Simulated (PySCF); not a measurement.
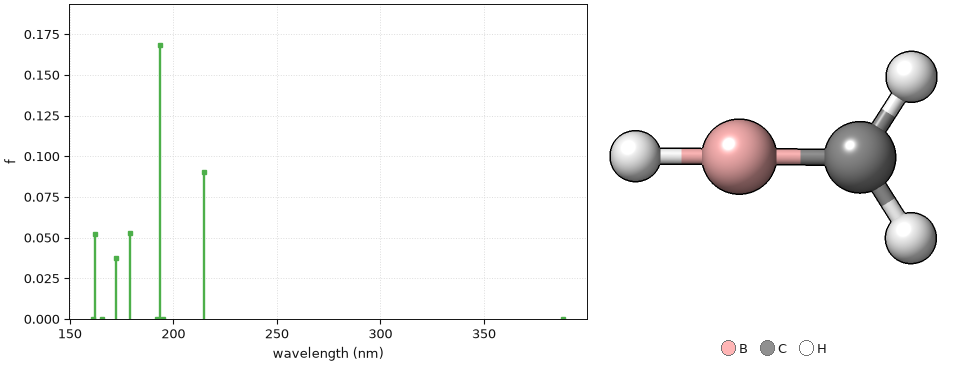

Computed absorption of CH₃B (CH2BH), SMILES B=C. Vertical TDDFT excitations, PBE0/aug-cc-pVTZ with PySCF 2.14.0, at a PBE0-D3(BJ)/def2-SVP geometry (no frequency check), gas phase. Only the first 10 singlet excitations are included.

**Which of the computed transitions is the brightest, and what character does the calculation give it?**

S4 at 6.41 eV (194 nm), f = 0.168, mainly HOMO → LUMO+2 (93 %) (S3 and S5 lie within 0.06 eV, too close to order).

**Where is the lowest singlet, and is it bright?**

S1 lies at 3.19 eV (388 nm) with f = 0.000, mainly HOMO → LUMO (99 %); it is dark or nearly so.

**List the transitions behind the spectrum.**

```tsv
state	E (eV)	λ (nm)	f	main character
S1	3.19	388	0.000	HOMO → LUMO (99 %)
S2	5.77	215	0.090	HOMO → LUMO+1 (96 %)
S3	6.36	195	0.000	HOMO → LUMO+3 (96 %)
S4	6.41	194	0.168	HOMO → LUMO+2 (93 %)
S5	6.45	192	0.000	HOMO → LUMO+4 (97 %)
S6	6.92	179	0.053	HOMO → LUMO+5 (94 %)
S7	7.20	172	0.037	HOMO → LUMO+6 (89 %)
S8	7.49	165	0.000	HOMO → LUMO+7 (99 %)
S9	7.65	162	0.052	HOMO → LUMO+8 (89 %)
S10	7.69	161	0.000	HOMO−1 → LUMO (98 %)
```

Note: states above the negative HOMO energy depend on the basis; core orbitals are frozen in the response.

The TDDFT PBE0/aug-cc-pVTZ run behind this (5 atoms in its input) took 5.7 s on one thread of Arm Neoverse N1, with a peak memory of 0.45 GiB. The host was shared with other jobs.
